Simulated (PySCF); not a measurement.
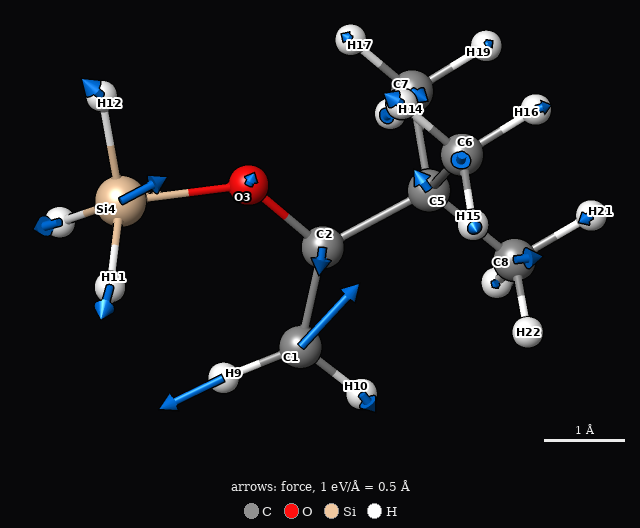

Starting geometry of C6H14OSi with the computed forces as blue arrows. A ball-and-stick model, seen at a tilt.

The start comes from GFN2-xTB. Its atoms were then displaced at random by about 0.01 Å.

Theory: PBE0-D3(BJ)/def2-SVP geometry optimisation, gas phase (PySCF 2.14.0, density-fitted response routines). 

What follows when this structure is relaxed?

Answer. It isn't relaxed: the largest force vector, on a C atom, is 2.24 eV/Å. The final displacements have little in common with the starting forces (cosine between the two patterns 0.20). The energy falls by 22.1 kJ/mol in 6 geometry steps. The largest move after the best rigid fit is that of an H atom, 0.31 Å. Largest moves by element: H 0.31 Å, O 0.11 Å, C 0.10 Å, Si 0.07 Å. Near-neighbour distances that change, for instance: H–Si 1.434 → 1.493 Å, C–H 1.047 → 1.093 Å, H–Si 1.454 → 1.486 Å, C–C 1.506 → 1.526 Å. Among the angles between lasting bonds that change: C–O–Si 134.5° → 127.5°, O–Si–H 98.1° → 104.9°, H–Si–H 114.8° → 110.6°. Cost: 3.4 min on 1 thread of Arm Neoverse N1, with other jobs on the host.
